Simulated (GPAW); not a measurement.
**Property calculation, with input and output: AlNH5F**

AlNH5F, computed with C09-vdW/real-space grid, scalar-relativistic datasets (GPAW 26.7.0).

The atoms were displaced at random from an optimised geometry.

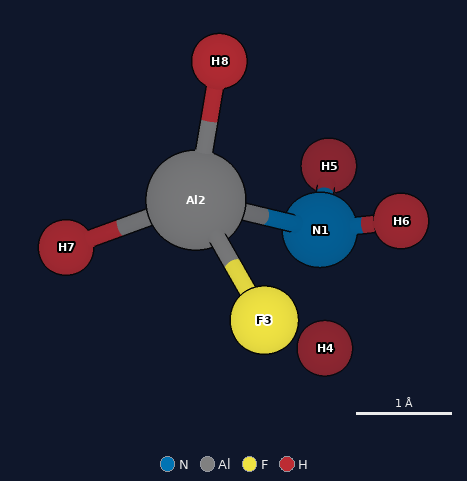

Fig. 1: The input geometry (ball-and-stick view, seen at a tilt; atoms are numbered from 1 in the order of the input). Sticks mark near contacts.

Summary

| quantity | value |
| --- | --- |
| outcome | converged |
| energy relative to the program's reference atoms | −20.5808 eV |
| HOMO | −6.31 eV |
| LUMO | −2.75 eV |
| dipole moment | 5.77 D |
| hardware | 1 thread of Arm Neoverse V2, 24 GiB of memory available, shared host |
| wall time | 98 s |
| peak memory | 1.9 GiB |

The input (alfh5n.py)
```python
import numpy as np
from ase.io.zmatrix import parse_zmatrix
from ase.units import Debye
from gpaw import GPAW

atoms = parse_zmatrix("""
N
Al 1 2.014888
F 2 1.755029 1 92.33015
H 1 1.340899 2 116.25926 3 56.2406
H 1 1.02708 4 109.3179 2 -141.65321
H 1 0.935706 5 98.63873 4 105.70444
H 2 1.566495 3 109.69805 1 105.55184
H 2 1.509613 7 121.36483 3 -150.56673
""")
atoms.set_cell([13.0, 13.0, 13.0])
atoms.center()

calc = GPAW(mode="fd",
            h=0.16,
            xc={"name": "C09-vdW", "backend": "libvdwxc"},
            maxiter=150,
            txt="-")
atoms.calc = calc

energy = atoms.get_potential_energy()
print(f"Energy: {energy:.5f} eV")
dipole = atoms.get_dipole_moment() / Debye
print(f"Dipole = {np.linalg.norm(dipole):.3f} D")
homo, lumo = calc.get_homo_lumo()
print(f"HOMO: {homo:.3f} eV")
print(f"LUMO = {lumo:.3f} eV")
print(f"Gap = {lumo - homo:.3f} eV")
```

Launched with:
```bash
python alfh5n.py
```

What the program printed
```
__  _  _
 | _ |_)|_||  |
 |__||  | ||/\| - 26.7.0

units:  Angstrom and eV
cores:  1
OpenMP: False

Versions:
  Python: 3.12.14
  ASE:    3.29.0
  Numpy:  2.5.5
  Scipy:  1.18.1
  Libxc:  7.0.0

        _gpaw.cpython-312-aarch64-linux-gnu.so

Input parameters:
  mode=FD(),
  h=0.16,
  maxiter=150,
  xc=XC(name='C09-vdW', backend='libvdwxc')

Diagonalizing LCAO Hamiltonian
Converting LCAO to fd mode
         .-------------------------------.
        /|                               |
       / |                               |
      /  |                               |
     /   |                               |
    /    |                               |
   /     |                               |
  /      |                               |
 *       |                               |
 |       |                               |
 |       |                               |
 |       |        H     HF               |
 |       |       H N   Al                |
 |       |       H                       |
 |       |              H                |
 |       |                               |
 |       .-------------------------------.
 |      /                               /
 |     /                               /
 |    /                               /
 |   /                               /
 |  /                               /
 | /                               /
 |/                               /
 *-------------------------------*

Atoms  # Å, Bohr magnetons
|   | symbol |        x |        y |        z |    initial magnetic moments |
|---|--------|----------|----------|----------|-----------------------------|
| 0 |      N | 5.602375 | 6.051293 | 6.586893 | ( 0.0000,  0.0000,  0.0000) |
| 1 |     Al | 7.617263 | 6.051293 | 6.586893 | ( 0.0000,  0.0000,  0.0000) |
| 2 |      F | 7.688618 | 7.804871 | 6.586893 | ( 0.0000,  0.0000,  0.0000) |
| 3 |      H | 5.009116 | 6.719542 | 5.587144 | ( 0.0000,  0.0000,  0.0000) |
| 4 |      H | 5.070990 | 5.195129 | 6.785655 | ( 0.0000,  0.0000,  0.0000) |
| 5 |      H | 5.342397 | 6.554209 | 7.331898 | ( 0.0000,  0.0000,  0.0000) |
| 6 |      H | 7.990884 | 5.507645 | 5.166062 | ( 0.0000,  0.0000,  0.0000) |
| 7 |      H | 7.895256 | 5.247223 | 7.833938 | ( 0.0000,  0.0000,  0.0000) |

Unit cell  # Å
| periodic |         x |         y |         z |   lengths |    angles |
|----------|-----------|-----------|-----------|-----------|-----------|
|       no | 13.000000 |  0.000000 |  0.000000 | 13.000000 | 90.000000 |
|       no |  0.000000 | 13.000000 |  0.000000 | 13.000000 | 90.000000 |
|       no |  0.000000 |  0.000000 | 13.000000 | 13.000000 | 90.000000 |

Number of symmetries: 1
Symmetry operations  # r_c * U_cc + t_c -> r_c
|   | kind |            matrix            |
|---|------|------------------------------|
| 0 |  E   |  1, 0, 0,  0, 1, 0,  0, 0, 1 |

BZ-sampling:
  Number of BZ points: 1
  Number of IBZ points: 1

  Monkhorst-Pack size: [1, 1, 1]
  Monkhorst-Pack shift: [0, 0, 0]

K-points  # in reciprocal-cell coordinates
|   |                                coordinates |     weight |
|---|--------------------------------------------|------------|
| 0 | (  0.00000000,   0.00000000,   0.00000000) | 1.00000000 |

Uniform wave function grid shape: (np.int64(79), np.int64(79), np.int64(79))
Spin-components: 1 (collinear spins)
Bands:           16
Projectors:      30
Spin-degeneracy: 2
Datatype:        float64

  Storage: CPU
  Wave functions: 63_108_992 bytes (63_108_992 per core)

Parallelization:
  kpt:    1
  domain: 1
  band:   1

Density:
  Valence electrons: 20.0
  Components: 1
  Grid points: [80 80 80]
  Charge: 0.0  # |e|

Potential:
  Grid points: [80 80 80]

species:
  N:
    name:    Nitrogen
    Z:       7.0
    valence: 5
    core:    2
    charge:  0.0  # [|e|]
    file:    N.PBE.gz
    compensation charges:
      type: gauss
      rc: 0.18  # [Å]
      lmax: 2
    cutoffs:
      filter: 1.11  # [Å]
      core: 0.96  # [Å]
    projectors
    | kind |    occ | energy [eV] | rcut [Å] |
    |------|--------|-------------|----------|
    |   2s |  2.000 |     -18.583 |    0.603 |
    |   2p |  3.000 |      -7.089 |    0.529 |
    |    s |        |       8.629 |    0.603 |
    |    p |        |      20.123 |    0.529 |
    |    d |        |       0.000 |    0.577 |

    Using partial waves for N as LCAO basis

  Al:
    name:    Aluminium
    Z:       13.0
    valence: 3
    core:    10
    charge:  0.0  # [|e|]
    file:    Al.PBE.gz
    compensation charges:
      type: gauss
      rc: 0.34  # [Å]
      lmax: 2
    cutoffs:
      filter: 1.91  # [Å]
      core: 2.36  # [Å]
    projectors
    | kind |    occ | energy [eV] | rcut [Å] |
    |------|--------|-------------|----------|
    |   3s |  2.000 |      -7.753 |    1.085 |
    |   3p |  1.000 |      -2.712 |    1.085 |
    |    s |        |      19.459 |    1.085 |
    |    p |        |      24.499 |    1.085 |
    |    d |        |       0.000 |    1.085 |

    Using partial waves for Al as LCAO basis

  F:
    name:    Fluorine
    Z:       9.0
    valence: 7
    core:    2
    charge:  0.0  # [|e|]
    file:    F.PBE.gz
    compensation charges:
      type: gauss
      rc: 0.20  # [Å]
      lmax: 2
    cutoffs:
      filter: 1.14  # [Å]
      core: 0.74  # [Å]
    projectors
    | kind |    occ | energy [eV] | rcut [Å] |
    |------|--------|-------------|----------|
    |   2s |  2.000 |     -29.898 |    0.635 |
    |   2p |  5.000 |     -11.110 |    0.635 |
    |    s |        |      -2.687 |    0.635 |
    |    p |        |      16.102 |    0.635 |
    |    d |        |       0.000 |    0.635 |

    Using partial waves for F as LCAO basis

  H:
    name:    Hydrogen
    Z:       1.0
    valence: 1
    core:    0
    charge:  0.0  # [|e|]
    file:    H.PBE.gz
    compensation charges:
      type: gauss
      rc: 0.15  # [Å]
      lmax: 2
    cutoffs:
      filter: 0.85  # [Å]
      core: 0.53  # [Å]
    projectors
    | kind |    occ | energy [eV] | rcut [Å] |
    |------|--------|-------------|----------|
    |   1s |  1.000 |      -6.494 |    0.476 |
    |    s |        |      20.717 |    0.476 |
    |    p |        |       0.000 |    0.476 |

    Using partial waves for H as LCAO basis

Reference energy: -10861.676366  # eV

eigensolver:
  PPCG
  Converge bands: occupied
  niter=2

density mixing:
  MSR1-Mixer
  Pratt-step length: 0.05
  Maximum mixing coefficient: 0.75
  Old densities: 10
  SVD Regularization: 0.005
  Good broyden scale: 1.0
  Trust region scale: 1.0
  Backstep threshold: 4.0
  History deletion threshold: 6.0
  Fourier metric: weight=20.0, sigma=0.015

occupation numbers:
  # Zero width

FastPoissonSolver using
    Stencil: 6*3+1=19 point O(h^6) finite-difference Laplacian
    FFT axes: []
    FST axes: [np.int64(0), np.int64(1), np.int64(2)]

xc functional:
  name: vdW-C09 with libvdwxc
  Mode: serial
  Semilocal: GGA_X_C09X+LDA_C_PW with 2 nearest neighbor stencil
  Corresponding non-local functional: vdW-DF
  Local blocksize: 160 x 160 x 160
  PAW datasets: PBE
interpolation: tri-quintic # 5. degree polynomial

Initialization done in: 7.233 s

convergence criteria:
- Maximum [total energy] change in last 3 cyles: 0.0005 eV / valence electron
- Maximum integral of absolute [dens]ity change: 0.0001 electrons / valence electron
- Maximum integral of absolute [eigenst]ate change: 4e-08 eV^2 / valence electron
maximum number of iterations: 150

SCF iterations
|iter     |     time |      energy | eigst |  dens |
|---------|----------|-------------|-------|-------|
|iter:   1| 00:00:09 |  -24.684086 | +1.17 |       |
|iter:   2| 00:00:16 |  -23.897816 | -0.11 | -0.61 |
|iter:   3| 00:00:22 |  -20.628298 | +0.52 | -0.65 |
|iter:   4| 00:00:28 |  -20.587895 | -0.07 | -1.21 |
|iter:   5| 00:00:35 |  -20.579419 | -1.18 | -1.60 |
|iter:   6| 00:00:41 |  -20.580751c| -1.82 | -2.09 |
|iter:   7| 00:00:48 |  -20.580816c| -2.90 | -2.75 |
|iter:   8| 00:00:54 |  -20.580848c| -3.37 | -3.09 |
|iter:   9| 00:01:00 |  -20.580841c| -4.11 | -3.44 |
|iter:  10| 00:01:07 |  -20.580839c| -4.36 | -3.71 |
|iter:  11| 00:01:13 |  -20.580839c| -5.17 | -4.08c|
|iter:  12| 00:01:20 |  -20.580839c| -6.16 | -4.59c|
|iter:  13| 00:01:26 |  -20.580839c| -6.74 | -4.94c|
|iter:  14| 00:01:33 |  -20.580839c| -7.18 | -5.15c|
|iter:  15| 00:01:38 |  -20.580839c| -7.78c| -5.94c|

Converged in 15 steps
SCF loop duration: 90.697 s (6.046 s/step)
Energy contributions relative to reference atoms: (reference = -10861.676366)

Energy contributions:
  Kinetic:          36.518187
  Coulomb:         -39.728622
  Zero:              0.381424
  External:          0.000000
  Xc:              -17.751829
  Entropy:           0.000000
  Spinorbit:         0.000000
  ----------------------------
  Free energy:     -20.580839
  Extrapolated:    -20.580839

dipole moment: (-1.157339, -0.308506, 0.089980)  # |e|*Ang

Fermi level: -4.531
Eigenvalues  # (at kpt = [0.000, 0.000, 0.000])
| band index |      eig [eV] | occ [0-2] |
|------------|---------------|-----------|
|          0 |       -26.691 |     2.000 |
|        ... |               |           |
|          2 |       -13.444 |     2.000 |
|          3 |       -12.428 |     2.000 |
|          4 |       -11.177 |     2.000 |
|          5 |        -9.211 |     2.000 |
|          6 |        -8.177 |     2.000 |
|          7 |        -8.156 |     2.000 |
|          8 |        -7.631 |     2.000 |
|          9 |        -6.312 |     2.000 |
|         10 |        -2.751 |     0.000 |
|         11 |        -0.935 |     0.000 |
|         12 |        -0.416 |     0.000 |
|         13 |         0.072 |     0.000 |
|         14 |         0.303 |     0.000 |
|         15 |         0.472 |     0.000 |

Gap: 3.561 eV
Transition (v -> c):
  (s=0, k=0, n=9, [0.00, 0.00, 0.00]) -> (s=0, k=0, n=10, [0.00, 0.00, 0.00])
No difference between direct/indirect transitions
vacuum-level: 0.000  # V
Energy: -20.58084 eV
Dipole = 5.769 D
HOMO: -6.312 eV
LUMO = -2.751 eV
Gap = 3.561 eV
```

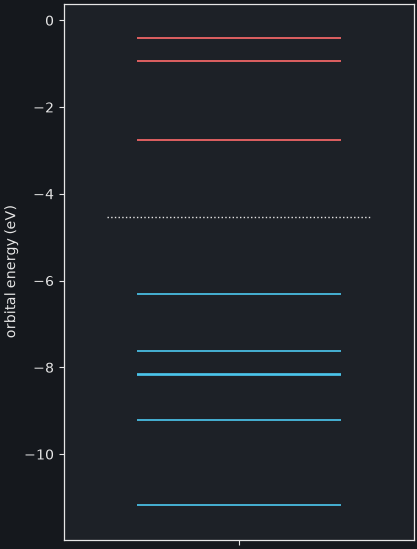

Fig. 2: Orbital energies near the frontier; the dotted line parts filled from empty levels, and levels within 0.02 eV of each other stand side by side. Highest filled −6.31 eV, lowest empty −2.75 eV, 3.56 eV apart.
